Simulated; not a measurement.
# BiBr3 (model cell, started as ReO3 type): a soft mode frozen in, part 2 of 3

Which phase does BiBr3 (model cell, started as ReO3 type) fall into along its unstable mode, and how much energy does it gain?

DFT PBEsol, scalar-relativistic, plane waves, PAW.

So far. Step 4 (The mode frozen in, largest atomic shift 0.08 Å): The run ends at a pressure of 0.24 GPa, with forces up to 0.098 eV/Å. Step 5 (Energy along the mode, all amplitudes (two of the runs …): The lowest of the steps tried is at 0.08 Å, 1.67 meV/atom below the parent; the bottom of the well need not coincide with a step.

The structure was built from a prototype and need not be the compound's stable phase.

## (6) Relaxing from the distorted cell

Starting from the lowest point found, all atoms and the cell are let go, so that strain and other modes of the same symmetry can join in.

input.yaml

```yaml
crystal:
  lattice:
    - [5.6510425019, 0.0, 0.0]
    - [0.0, 5.6510425019, 0.0]
    - [0.0, 0.0, 5.6510425019]
  atoms:
    - { symbol: Bi, position: [0.0, 0.0141566799, 0.0] }
    - { symbol: Br, position: [0.5, -0.0122248812, 0.0] }
    - { symbol: Br, position: [0.0, 0.4874244741, 0.0] }
    - { symbol: Br, position: [0.0, -0.0122248812, 0.5] }
kpoints:
  mp_grid: { grid: [6, 6, 6] }
hamiltonian:
  xc: pbesol
scf:
  occupations: { method: fixed }
output:
  forces: true
  stress: true
  eigenvalues: true
relax:
  adjacent_minimum: "off"
  f_tol: 0.002
  max_steps: 120
  cell: { stress_tol: 0.03 }
```

Launch:

```sh
$ dft run input.yaml --threads 4 --pin off --max-ram 7168MiB --backend cpu --events-out ev --progress --plain --runs-dir out
```

Numbers of over 12 decimals in the logs are rounded to 6 here.

The log of the run:

```text
[...]
Crystal: 4 atoms, lattice volume = 180.462 Å³
Basis set: ecut = 420 eV, 3575 PW (Γ), exchange–correlation on 80×80×80 points (8 copies of the dense FFT grid, shifted against one another)
Bands: 22, of which v1, the nominal top of the filled ones, is band 18 counted from 1 (17 counted from 0)
Symmetry: 8 space group operations
[...]
k-points: 40 of 216 (time reversal used)
[...]
SCF iter   1: F=—  HF=-20453.770552 eV  |F-HF|=—  |Δ(HF+E_count)|=         —  Δρ=1.85e-3  dr2=8.06e-3  ethr=1.77e-3  ⟨swp⟩=5.1  Hψ=3862  notcnv=0  defer=66
[...]
SCF iter   7: F=-20453.774896 eV  HF=-20453.774896 eV  |F-HF|=7.57e-10  |Δ(HF+E_count)|=   1.30e-7  Δρ=1.65e-6  dr2=4.48e-9  ethr=2.78e-10  ⟨swp⟩=10.3  Hψ=5198  notcnv=0
SCF 1 converged in 7 iterations: F = -20453.774896 eV  dr2 = 4.48e-9
[...]
relax step   1: F+E_penalty+E_count = -20453.77489556 eV  Δ(F+E_penalty+E_count) = +0.000e0 eV  max|allowed force component| = 9.762e-2 eV/Å  Δτ_max = 0.0000 Å  P = +0.242 GPa  Ω = 180.462 Å³  (7 SCF iters, dr2 threshold 1.00e-7 eV, accepted)
Crystal: 4 atoms, lattice volume = 181.817 Å³
Basis set: ecut = 420 eV, 3599 PW (Γ), exchange–correlation on 80×80×80 points (8 copies of the dense FFT grid, shifted against one another)
[...]
iter 1 solved again at ethr=1.20e-5 eV; its pass at ethr=3.10e-3 eV (dr2=4.32e-3 eV) is discarded
[...]
SCF iter   5: F=-20453.785175 eV  HF=-20453.785175 eV  |F-HF|=1.28e-7  |Δ(HF+E_count)|=   1.21e-6  Δρ=6.09e-6  dr2=1.23e-7  ethr=1.11e-9  ⟨swp⟩=9.7  Hψ=5571  notcnv=0
SCF 2 converged in 5 iterations: F = -20453.785175 eV  dr2 = 1.23e-7
relax step   2: F+E_penalty+E_count = -20453.78517546 eV  Δ(F+E_penalty+E_count) = -1.028e-2 eV  max|allowed force component| = 1.405e-1 eV/Å  Δτ_max = 0.0366 Å  P = -0.054 GPa  Ω = 181.817 Å³  energy of the carried Pulay correction = -1.253e-4 eV  (5 SCF iters, dr2 threshold 4.00e-7 eV, accepted)
Crystal: 4 atoms, lattice volume = 180.128 Å³
Basis set: ecut = 420 eV, 3535 PW (Γ), exchange–correlation on 80×80×80 points (8 copies of the dense FFT grid, shifted against one another)
[...]
SCF iter   7: F=-20453.788240 eV  HF=-20453.788240 eV  |F-HF|=3.31e-8  |Δ(HF+E_count)|=   3.20e-7  Δρ=3.91e-6  dr2=5.83e-8  ethr=1.11e-9  ⟨swp⟩=9.8  Hψ=5635  notcnv=0
SCF 3 converged in 7 iterations: F = -20453.788240 eV  dr2 = 5.83e-8
relax step   3: F+E_penalty+E_count = -20453.78824036 eV  Δ(F+E_penalty+E_count) = -3.065e-3 eV  max|allowed force component| = 2.653e-1 eV/Å  Δτ_max = 0.1585 Å  P = -0.228 GPa  Ω = 180.128 Å³  energy of the carried Pulay correction = +3.097e-5 eV  (7 SCF iters, dr2 threshold 4.00e-7 eV, accepted)
[...]
relax step   4: F+E_penalty+E_count = -20453.79838256 eV  Δ(F+E_penalty+E_count) = -1.014e-2 eV  max|allowed force component| = 2.055e-1 eV/Å  Δτ_max = 0.0260 Å  P = +0.056 GPa  Ω = 179.143 Å³  energy of the carried Pulay correction = +1.228e-4 eV  (5 SCF iters, dr2 threshold 4.00e-7 eV, accepted)
[...]
relax step   5: F+E_penalty+E_count = -20453.80739541 eV  Δ(F+E_penalty+E_count) = -9.013e-3 eV  max|allowed force component| = 6.281e-2 eV/Å  Δτ_max = 0.0730 Å  P = +0.143 GPa  Ω = 181.263 Å³  energy of the carried Pulay correction = -7.416e-5 eV  (5 SCF iters, dr2 threshold 4.00e-7 eV, accepted)
[...]
relax step   6: F+E_penalty+E_count = -20453.80862918 eV  Δ(F+E_penalty+E_count) = -1.234e-3 eV  max|allowed force component| = 1.789e-2 eV/Å  Δτ_max = 0.0134 Å  P = +0.013 GPa  Ω = 182.685 Å³  energy of the carried Pulay correction = -2.049e-4 eV  (5 SCF iters, dr2 threshold 2.47e-7 eV, accepted)
[...]
relax step   7: F+E_penalty+E_count = -20453.80876032 eV  Δ(F+E_penalty+E_count) = -1.311e-4 eV  max|allowed force component| = 1.190e-2 eV/Å  Δτ_max = 0.0126 Å  P = +0.003 GPa  Ω = 183.125 Å³  energy of the carried Pulay correction = -2.452e-4 eV  (6 SCF iters, dr2 threshold 2.00e-8 eV, accepted)
[...]
relax step   8: F+E_penalty+E_count = -20453.80877590 eV  Δ(F+E_penalty+E_count) = -1.559e-5 eV  max|allowed force component| = 1.495e-3 eV/Å  Δτ_max = 0.0021 Å  P = +0.000 GPa  Ω = 183.205 Å³  energy of the carried Pulay correction = -2.526e-4 eV  (5 SCF iters, dr2 threshold 8.85e-9 eV, accepted)
[...]
SCF iter   7: F=-20453.809032 eV  HF=-20453.809032 eV  |F-HF|=0.00e0  |Δ(HF+E_count)|=  6.91e-11  Δρ=3.71e-8  dr2=6.42e-12  ethr=1.00e-12  ⟨swp⟩=14.2  Hψ=6336  notcnv=0
SCF 9 converged in 7 iterations: F = -20453.809032 eV  dr2 = 6.42e-12
relax step   9: F+E_penalty+E_count = -20453.80903201 eV  Δ(F+E_penalty+E_count) = -2.561e-4 eV  max|allowed force component| = 1.710e-3 eV/Å  Δτ_max = 0.0000 Å  P = -0.001 GPa  Ω = 183.205 Å³  stress off target by 5.10e-3 GPa  SCF on the basis re-selected at this cell (its energy is not comparable with the rows above)  (7 SCF iters)
basis re-selected at this cell: Δ(F+E_penalty+E_count) = -2.561e-4 eV, ΔP = -0.001 GPa vs the last step (what re-selecting the basis moved, of the pressure what is left beyond the Pulay correction that the steps carried, after the strain that the cell walked since its last selection, with what the two solves' SCF thresholds leave and, on support functions, any second-order correction that the steps lacked; it is no m [...]
SCF converged after 7 iterations
Free energy (F): -20453.809032 eV
[...]
Internal energy: -20453.809032 eV  (E = F + TS)
E sigma→0 (E₀):  -20453.809032 eV
Fermi energy:    0.524676 eV
[...]
--- Forces (eV/Å), atoms counted from 1 ---
  atom   1  Bi     0.00000000     0.00123010     0.00000000
  atom   2  Br     0.00000000     0.00023997     0.00000000
  atom   3  Br    -0.00000000    -0.00170977     0.00000000
  atom   4  Br     0.00000000     0.00023997     0.00000000
  max |Σ_I F_I| component: 2.65e-7 eV/Å
--- Stress (GPa, compression-positive) ---
        0.000670       0.000000       0.000000
        0.000000      -0.005098       0.000000
        0.000000       0.000000       0.000670
  P = ⅓ Tr σ = -0.0013 GPa (-0.013 kbar)
--- Band table (eV; the first three rows and the last of 40) ---
  k-point 0: bands = [... 14 lower, -0.4098, -0.3697, -0.2738, -0.2738, 5.4558, 5.4558, 5.5370, 6.3918]
  k-point 1: bands = [... 14 lower, -0.3950, -0.3800, -0.3414, -0.2948, 4.9451, 5.4199, 5.6890, 6.5981]
  k-point 2: bands = [... 14 lower, -0.4207, -0.4109, -0.3860, -0.2979, 3.8021, 5.3664, 5.7592, 6.8872]
  k-point 39: bands = [... 14 lower, 0.0816, 0.0816, 0.3257, 0.5228, 1.9577, 1.9577, 2.4564, 7.0738]
--- Relaxed structure (8 steps of the walk, 8 accepted, 1 SCFs on fresh bases) ---
  F+E_penalty+E_count = -20453.80903201 eV   max|allowed force component| = 1.710e-3 eV/Å   (the final SCF, on the basis selected at the relaxed cell)
  cell:  # Å, volume = 183.2050 Å³
    - [5.585978, 0, 0.0]
    - [0, 5.871363, 0.0]
    - [0.0, 0.0, 5.585978]
  atoms:
    - { symbol: Bi, position: [0, 0.051437, 0.0] }
    - { symbol: Br, position: [0.5, -0.037090, 0.0] }
    - { symbol: Br, position: [0, 0.499875, 0.0] }
    - { symbol: Br, position: [0, -0.037090, 0.5] }
```

Run time: 1.7 min. Hardware: 4 threads of Arm Neoverse N1, shared host; peak memory 0.51 GiB.

Step by step:

```tsv
step	energy less that of the first step (eV)	largest force component (eV/Å)	pressure (GPa)	volume (Å³)
1	0.0000	0.0976	0.24	180.46
2	-0.0103	0.1405	-0.05	181.82
3	-0.0133	0.2653	-0.23	180.13
4	-0.0235	0.2055	0.06	179.14
5	-0.0325	0.0628	0.14	181.26
6	-0.0337	0.0179	0.01	182.68
7	-0.0339	0.0119	0.00	183.12
8	-0.0339	0.0015	0.00	183.21
9*	-0.0341	0.0017	0.00	183.21
```

Relaxation steps marked * repeat the geometry before them on a plane-wave basis chosen anew for their cell, so energy and pressure can jump there.

The run keeps the 8 symmetry operations that it works with, so distortions that break them were not tested.

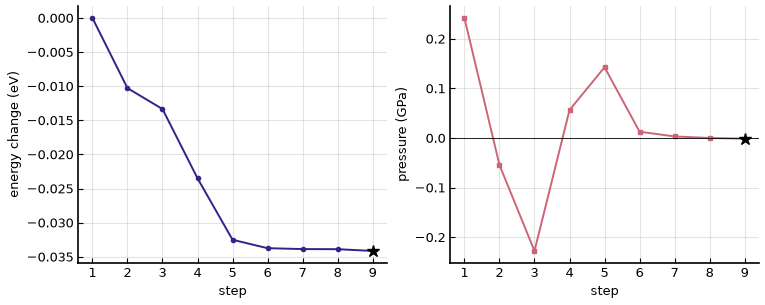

Energy and pressure along the relaxation. Stars mark steps on a basis chosen anew.

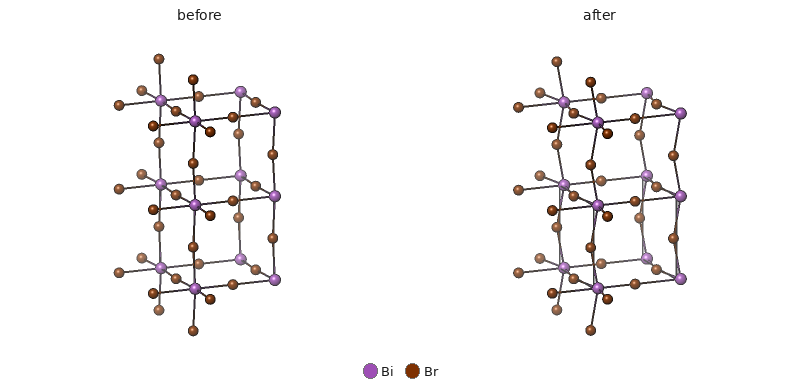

Before and after, at one scale.

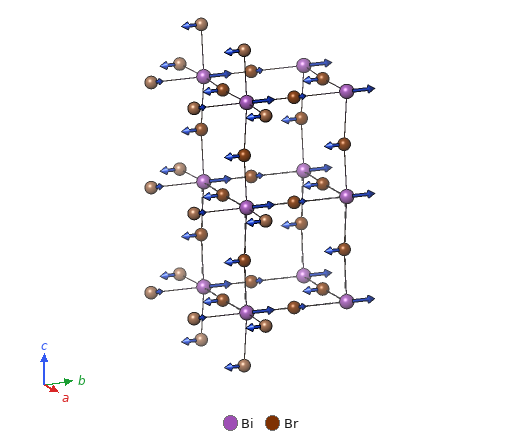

Displacements in the relaxation, exaggerated, measured against the changing cell; the longest in the cell stands for 0.22 Å. 1×1×2 cells are drawn. Some periodic images of atoms are drawn too.

```tsv
conventional cell, symmetrised	before	after	change
a (Å)	5.651	5.586	-1.2 %
b (Å)	5.651	5.586	-1.2 %
c (Å)	5.651	5.871	+3.9 %
volume (Å³/atom)	45.12	45.80	+1.5 %
```

The atoms that moved most (Å, as changes of fractional coordinates times the final cell):

```tsv
atom	dx	dy	dz	length
Bi1	0.000	0.219	0.000	0.219
Br2	0.000	-0.146	0.000	0.146
Br4	0.000	-0.146	0.000	0.146
Br3	0.000	0.073	0.000	0.073
```

This step gave:

- pressure: -0.001253 GPa
- gap on the k-mesh: 1.433 eV
- volume per atom: 45.80 Å³

The distorted start has space group P4mm; the relaxation ends in P4mm.

[end of part 2 of 3]

[Logs are printed without paths, hosts, clocks, repeated set-up lines and the standing remarks that a program may print on its own settings, such as how far it seeks lower states.]

[Hosts, paths, dates, database ids (printed as entryN), source tags and the programs' standing remarks are cut or masked in the printed files.]
